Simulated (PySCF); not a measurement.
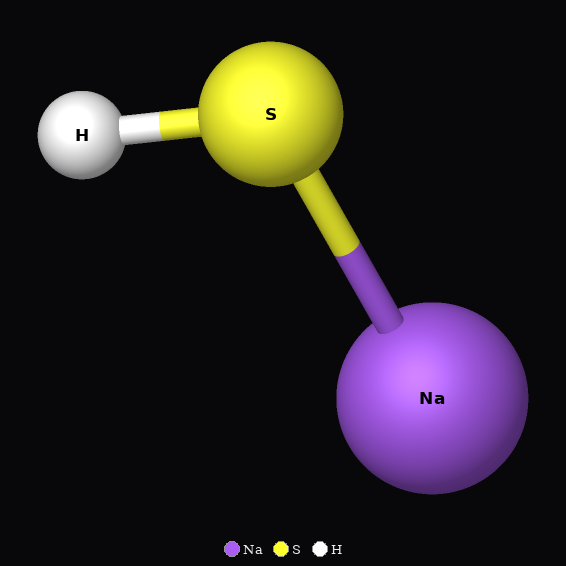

The geometry was computed by an optimisation with GFN2-xTB. No frequency run is at hand to confirm it as a minimum. Level of theory: B3LYP/def2-SVPD, gas phase (PySCF 2.14.0). Excitations: vertical, linear response.

Q: Estimate the HOMO–LUMO gap.

A: 3.09 eV.

Q: Give the mean static polarisability at this level.

A: 53.0 bohr³.

Q: What is the dipole moment?

A: 8.29 D.

Q: Estimate the brightest of the 8 lowest singlets.

A: 3.09 eV.

The geometry is semi-empirical. Around Na such bond lengths and angles can be off by a tenth of an ångström or more and by several degrees, and values that hang on the shape move with them.

Run time: the TDDFT B3LYP/def2-SVPD run behind this (3 atoms in its input) took 1.4 s (wall time) on one thread (processor not recorded).
